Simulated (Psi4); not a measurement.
**Single-point calculation of SiPH$_{3}$Cl**

System: SiPH$_{3}$Cl, multiplicity 4, SMILES P[SiH]Cl.
Method: MP2/6-311G**, UHF (Psi4 1.11).

The run did not end well. The geometry is that of the parent species in another charge or spin state. The geometry comes from this level: GFN2-xTB.

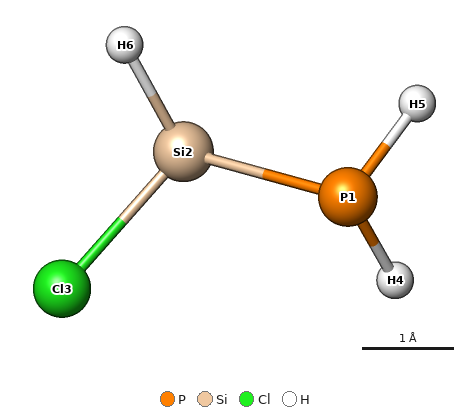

**Figure 1.** The structure (ball-and-stick view, seen at a tilt; atoms are numbered from 1 in the order of the input). Bond lengths as drawn: Cl–Si 2.03 Å, H–P 1.38 to 1.39 Å, H–Si 1.47 Å and P–Si 2.24 Å.

## Input (job.in)
```
memory 1.6 GB

molecule {
  0 4
  P     -0.416120     0.339600    -1.149360
  Si     0.362920    -0.132060     0.895920
  Cl     1.453060    -1.845610     0.820500
  H     -1.414820    -0.622100    -1.156700
  H     -1.279720     1.333820    -0.722090
  H      1.294660     0.926350     1.311730
  symmetry c1
}

set basis 6-311G**
set reference uhf
set puream true
set scf_type df
set num_frozen_docc 15
set maxiter 100
set soscf true
set soscf_start_convergence 0.001

energy_value, wavefunction = energy("mp2", return_wfn=True)
print_variables()
```

Run on 1 thread of Intel Xeon (Sapphire Rapids), 192 GiB of memory available, shared host.

Launch command:
```bash
psi4 -i job.in -o job.out -n 1
```

## Log
```
Psi4 1.11 release

   => Loading Basis Set <=

    Name: 6-311G**
    Role: ORBITAL
    Keyword: BASIS

         ---------------------------------------------------------
                                   SCF
                              UHF Reference
                        1 Threads,   1525 MiB Core
         ---------------------------------------------------------

  ==> Geometry <==

    Molecular point group: c1
    Full point group: C1

    Geometry (in Angstrom), charge = 0, multiplicity = 4:

       Center              X                  Y                   Z               Mass
    ------------   -----------------  -----------------  -----------------  -----------------
         P           -0.897491356933     0.917918291759    -1.330760702828    30.973761998420
         SI          -0.118451356933     0.446258291759     0.714519297172    27.976926534650
         CL           0.971688643067    -1.267291708241     0.639099297172    34.968852682000
         H           -1.896191356933    -0.043781708241    -1.338100702828     1.007825032230
         H           -1.761091356933     1.912138291759    -0.903490702828     1.007825032230
         H            0.813288643067     1.504668291759     1.130329297172     1.007825032230

  Running in c1 symmetry.

  Rotational constants: A =      0.45672  B =      0.07910  C =      0.06915 [cm^-1]
  Rotational constants: A =  13692.23812  B =   2371.33735  C =   2073.06762 [MHz]
  Nuclear repulsion =  183.010125253006549

  Charge       = 0
  Multiplicity = 4
  Electrons    = 49
  Nalpha       = 26
  Nbeta        = 23

  ==> Algorithm <==

  SCF Algorithm Type is DF.
  DIIS enabled.
  MOM disabled.
  Fractional occupation disabled.
  Guess Type is SAD.
  Energy threshold   = 1.00e-08
  Density threshold  = 1.00e-08
  Integral threshold = 1.00e-12

  ==> Primary Basis <==

  Basis Set: 6-311G**
    Blend: 6-311G**
    Number of shells: 48
    Number of basis functions: 96
    Number of Cartesian functions: 99
    Spherical Harmonics?: true
    Max angular momentum: 2

   => Loading Basis Set <=

    Name: (6-311G** AUX)
    Role: JKFIT
    Keyword: DF_BASIS_SCF

  ==> Integral Setup <==

  DFHelper Memory: AOs need 0.032 GiB; user supplied 1.118 GiB.
  SCF_SUBTYPE=INCORE selected. In-core MEM_DF algorithm will be used.
  Using in-core AOs.

  ==> MemDFJK: Density-Fitted J/K Matrices <==

    J tasked:                   Yes
    K tasked:                   Yes
    wK tasked:                   No
    Memory [MiB]:              1144
    Algorithm:                 Core
    Schwarz Cutoff:           1E-12
    Mask sparsity (%):       6.8142
    Fitting Condition:        1E-10

   => Auxiliary Basis Set <=

  Basis Set: (6-311G** AUX)
    Blend: CC-PVTZ-JKFIT
    Number of shells: 141
    Number of basis functions: 453
    Number of Cartesian functions: 540
    Spherical Harmonics?: true
    Max angular momentum: 4

  Minimum eigenvalue in the overlap matrix is 9.7922536998E-03.
  Reciprocal condition number of the overlap matrix is 1.9429459564E-03.
    Using symmetric orthogonalization.

  ==> Pre-Iterations <==

  SCF Guess: Superposition of Atomic Densities via on-the-fly atomic UHF (no occupation information).

   -------------------------
    Irrep   Nso     Nmo
   -------------------------
     A         96      96
   -------------------------
    Total      96      96
   -------------------------

  ==> Iterations <==

                           Total Energy        Delta E     RMS |[F,P]|

   @DF-UHF iter SAD: -1090.56998421432172   -1.09057e+03   0.00000e+00
   @DF-UHF iter   1: -1090.64397964769410   -7.39954e-02   3.24826e-03 ADIIS/DIIS
   @DF-UHF iter   2: -1090.70044459695168   -5.64649e-02   1.06372e-03 ADIIS/DIIS
   @DF-UHF iter   3: -1090.71072971337207   -1.02851e-02   4.27358e-04 ADIIS/DIIS
   @DF-UHF iter   4: -1090.71513729069466   -4.40758e-03   2.20250e-04 SOSCF, nmicro=5
   @DF-UHF iter   5: -1090.70877251244428    6.36478e-03   4.40588e-04 SOSCF, nmicro=5
   @DF-UHF iter   6: -1090.71228924011075   -3.51673e-03   1.56551e-04 SOSCF, nmicro=5
   @DF-UHF iter   7: -1090.68361224278055    2.86770e-02   1.11478e-03 SOSCF, nmicro=5
   @DF-UHF iter   8: -1090.70799476942443   -2.43825e-02   3.17895e-04 ADIIS/DIIS
   @DF-UHF iter   9: -1090.71080075155646   -2.80598e-03   1.73972e-04 SOSCF, nmicro=5
[... 81 lines of further cycles ...]
   @DF-UHF iter  91: -1090.71302341824480    9.72615e-04   1.62619e-04 SOSCF, nmicro=5
   @DF-UHF iter  92: -1090.70654353158261    6.47989e-03   3.79114e-04 SOSCF, nmicro=5
   @DF-UHF iter  93: -1090.71113075682638   -4.58723e-03   1.51202e-04 SOSCF, nmicro=5
   @DF-UHF iter  94: -1090.72617462744256   -1.50439e-02   6.06502e-04 SOSCF, nmicro=5
   @DF-UHF iter  95: -1090.73283856996522   -6.66394e-03   2.91526e-04 SOSCF, nmicro=5
   @DF-UHF iter  96: -1090.73491346985816   -2.07490e-03   6.75192e-05 SOSCF, nmicro=5
   @DF-UHF iter  97: -1090.73525419506473   -3.40725e-04   4.78386e-05 SOSCF, nmicro=5
   @DF-UHF iter  98: -1090.73527633437288   -2.21393e-05   7.23034e-06 SOSCF, nmicro=5
   @DF-UHF iter  99: -1090.73527897601389   -2.64164e-06   6.63992e-06 SOSCF, nmicro=5
   @DF-UHF iter 100: -1090.73527944896477   -4.72951e-07   1.26142e-06 SOSCF, nmicro=5

PsiException: Could not converge SCF iterations in 100 iterations.

  Failed to converge.

psi4.driver.p4util.exceptions.SCFConvergenceError: Could not converge SCF iterations in 100 iterations.

Printing out the relevant lines from the Psithon --> Python processed input file:
    core.set_global_option("SCF_TYPE", "df")
    core.set_global_option("NUM_FROZEN_DOCC", 15)
    core.set_global_option("MAXITER", 100)
    core.set_global_option("SOSCF", "true")
    core.set_global_option("SOSCF_START_CONVERGENCE", 0.001)
--> energy_value, wavefunction = energy("mp2", return_wfn=True)
    print_variables()

!-------------------------------------------------------!
!                                                       !
!  Could not converge SCF iterations in 100 iterations. !
!                                                       !
!-------------------------------------------------------!

    Psi4 run time: 0:00:33.25
```

## What the run reported

- outcome: not converged
- wall time: 35 s
- peak memory: 0.23 GiB

The run did not converge: “Could not converge SCF iterations in 100 iterations.” Its last values are not results.
